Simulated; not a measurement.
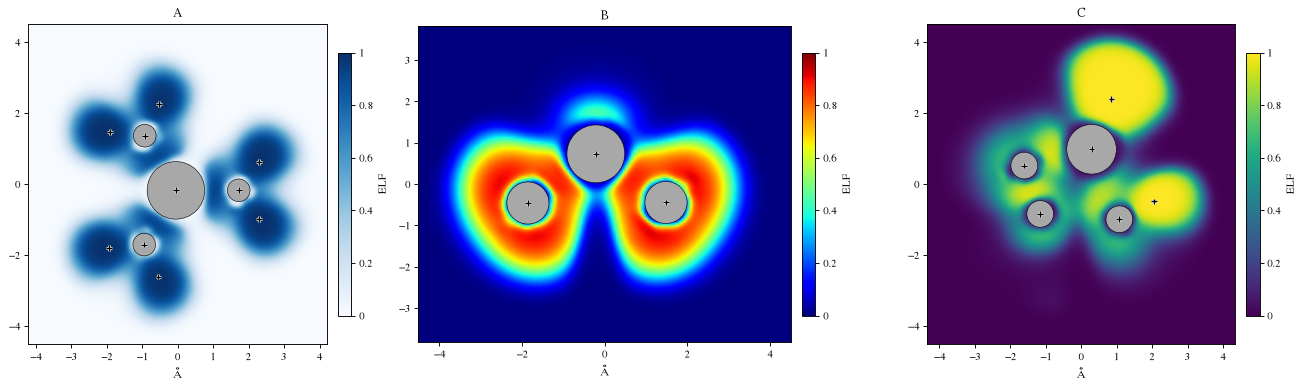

The electron localisation function of 3 systems, each on a plane through atoms (crosses mark nuclei in the plane; grey discs cover the cores).

These are results of an electronic-structure code, RKS PBE0-D4/def2-TZVPP, not measurements.

System 1: Cl3HSi···H2O···HF, the plane of atoms Cl3, Si1 and Cl5. The reactant side of a reaction path; geometry: PBE0-D4/def2-TZVP.

```xyz
10

Si   -0.3014   -1.5579    0.0607
H     0.9004   -1.1891    0.8056
Cl   -0.0013   -1.7433   -1.9353
Cl   -0.9809   -3.3474    0.7559
Cl   -1.8256   -0.2105    0.4031
H     1.0077    1.7368   -0.1031
O     1.2208    0.9441   -0.6094
H    -0.8734    1.6886    1.0072
F    -0.3745    2.4643    1.1454
H     1.2282    1.2144   -1.5300
```

System 2: C3H9Si···CH3, the plane of atoms H4, Si1 and C6. A transition-state structure; geometry: PBE0-D4/def2-TZVP.

```yaml
atoms:
  - { symbol: Si, position_ang: [-0.3239, -0.9727, 1.1733] }
  - { symbol: C, position_ang: [0.7309, 0.8680, 1.1297] }
  - { symbol: H, position_ang: [1.0820, -1.5055, 1.3519] }
  - { symbol: H, position_ang: [-0.9544, -1.8610, 2.2329] }
  - { symbol: H, position_ang: [-1.5150, -0.0363, 1.0489] }
  - { symbol: C, position_ang: [-0.3066, -1.3412, -0.7426] }
  - { symbol: C, position_ang: [0.3597, -0.0746, -0.8630] }
  - { symbol: C, position_ang: [-0.3790, 1.0732, -1.4413] }
  - { symbol: H, position_ang: [0.6395, 0.8236, 2.2251] }
  - { symbol: H, position_ang: [0.2189, 1.7761, 0.8230] }
  - { symbol: H, position_ang: [1.7995, 0.8915, 0.9237] }
  - { symbol: H, position_ang: [-1.3165, -1.3808, -1.1397] }
  - { symbol: H, position_ang: [0.2893, -2.2241, -0.9452] }
  - { symbol: H, position_ang: [1.4373, -0.0908, -0.9677] }
  - { symbol: H, position_ang: [0.1714, 2.0115, -1.3750] }
  - { symbol: H, position_ang: [-0.5867, 0.8647, -2.4964] }
  - { symbol: H, position_ang: [-1.3464, 1.1784, -0.9377] }
```

System 3: AlH6N3···H2, the plane of atoms N4, Al1 and N6. The product side of a reaction path; geometry: PBE0-D4/def2-TZVP.

```yaml
atoms:
  - { symbol: Al, position_ang: [-0.3137, 0.5198, -0.2440] }
  - { symbol: H, position_ang: [1.6662, -2.8338, 1.4956] }
  - { symbol: N, position_ang: [0.2861, 2.1708, -0.0249] }
  - { symbol: N, position_ang: [-1.8966, 0.0512, 0.3945] }
  - { symbol: H, position_ang: [1.4542, -2.3395, 0.9746] }
  - { symbol: N, position_ang: [0.6777, -0.6784, -1.0950] }
  - { symbol: H, position_ang: [1.0731, 2.5670, -0.5101] }
  - { symbol: H, position_ang: [-0.1082, 2.8491, 0.6045] }
  - { symbol: H, position_ang: [-2.5968, 0.6906, 0.7299] }
  - { symbol: H, position_ang: [-2.2194, -0.8965, 0.4915] }
  - { symbol: H, position_ang: [1.6421, -0.5512, -1.3517] }
  - { symbol: H, position_ang: [0.3354, -1.5492, -1.4648] }
```

Question: Match each panel to its system.

Answer: Panel A is system 3, AlH6N3···H2: the plane holds Al, N and H. Al–N (1.77 Å): the ELF peaks at about 0.90 in the valence shell of N, 0.7 Å from its nucleus, and is about 0.60 at the midpoint. Panel B is system 1, Cl3HSi···H2O···HF: the plane holds Si and Cl. Si–Cl (2.03 Å): the ELF peaks at about 0.85 between the atoms: a polar covalent bond. Panel C is system 2, C3H9Si···CH3: the plane holds Si, C and H. C2···Si1 (2.12 Å): the ELF peaks at about 0.85 between the atoms.

Run times: 3 timed runs behind this (PBE0-D4/def2-TZVPP; inputs of 10 to 17 atoms) needed 2.4 to 3.2 s of wall time each, on 4 to 8 threads of Arm Neoverse V1. Launch command of the longest: `dft run in.yaml --threads 8 --pin off --events-out ev --progress --plain --max-ram 19148MiB`. The hosts were shared, so the times are rough. The program was a development build.
